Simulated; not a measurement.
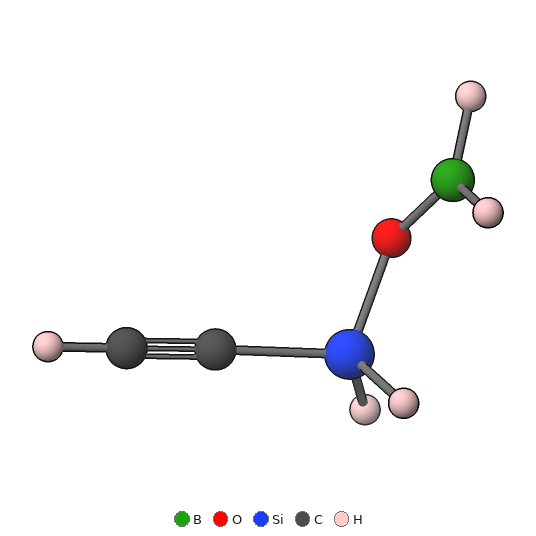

The structure as it stands in the input.

The calculation was set up as follows.

```yaml
crystal:
  periodic: [false, false, false]
  atoms:
    - {symbol: B, position_ang: [0.660855, 0.916661, 1.906802]}
    - {symbol: O, position_ang: [-0.238322, 0.206057, 1.197032]}
    - {symbol: Si, position_ang: [-0.758221, 0.343239, -0.366433]}
    - {symbol: C, position_ang: [-0.123821, -1.067132, -1.323779]}
    - {symbol: C, position_ang: [0.288667, -1.990635, -1.980213]}
    - {symbol: H, position_ang: [1.226113, 1.850181, 1.398936]}
    - {symbol: H, position_ang: [0.866975, 0.590496, 3.041027]}
    - {symbol: H, position_ang: [-2.235805, 0.303376, -0.353024]}
    - {symbol: H, position_ang: [-0.258009, 1.605725, -0.960011]}
    - {symbol: H, position_ang: [0.654666, -2.809167, -2.557338]}
basis:
  gaussian: {orbitals: def2-SVP}
hamiltonian: {xc: {name: PBE}, dispersion: d3bjatm}
md: {timestep: 1 fs, n_steps: 50, ensemble: nvt_nose_hoover, temperature: 700, initial_velocities: maxwell_boltzmann, seed: 700}
```

Command:

```sh
dft run in.yaml --threads 2 --pin off --events-out ev --progress --plain --max-ram 4352MiB
```

Result (its end):

```
mean field -12739.36268659 eV, -468.1629436822 hartree, gradient 1.7e-5 eV, S^2 0.000000; 1 other end points of the search recorded, 0 dependent functions left out
the calculation of the forces begins
reference -12739.36272582 eV, -468.1629451236 hartree; 22, 22 occupied and 77, 77 virtual orbitals, 1099 factors
md step    50: t =    50.00 fs  T =   579.7 K  F+E_penalty+E_count = -12739.55519731 eV  E_kin = 0.599435 eV  conserved = -12738.99526439 eV  (27 SCF iters, 3 dispersion substeps)
Total energy: -12739.55523653 eV, -468.1700197619 hartree
Atom 0 at     0.558986     1.099154     1.914575 Å, force     0.681977     0.128570     1.072047 eV/Å
Atom 1 at    -0.305523     0.247318     1.308407 Å, force     0.512394     0.069617     0.492196 eV/Å
Atom 2 at    -0.635809     0.257180    -0.337712 Å, force     0.064201     0.962277    -0.568345 eV/Å
Atom 3 at    -0.139571    -1.181245    -1.290871 Å, force     0.279941    -0.418750    -0.148258 eV/Å
Atom 4 at     0.177665    -1.935213    -2.203530 Å, force    -0.085229     0.286828     0.540758 eV/Å
Atom 5 at     1.241681     1.955754     1.306054 Å, force    -0.484650    -0.429054     0.085397 eV/Å
Atom 6 at     0.710341     0.976565     3.158642 Å, force    -0.182128     0.090355    -0.752675 eV/Å
Atom 7 at    -2.114695     0.260597    -0.360293 Å, force    -0.337408     0.338834    -0.224700 eV/Å
Atom 8 at     0.182724     1.422023    -0.943263 Å, force    -0.674498    -0.369066     0.222446 eV/Å
Atom 9 at     0.492656    -2.589193    -2.974048 Å, force     0.225402    -0.659610    -0.718866 eV/Å
Dipole moment:    -0.020079    -0.100628    -0.418997 e Å
```

The run converged.

Cost: the run behind this (10 atoms in its input) took 51 s of wall time on 2 threads of Intel Xeon Platinum 8488C. The host was shared with other jobs. The program was a development build.
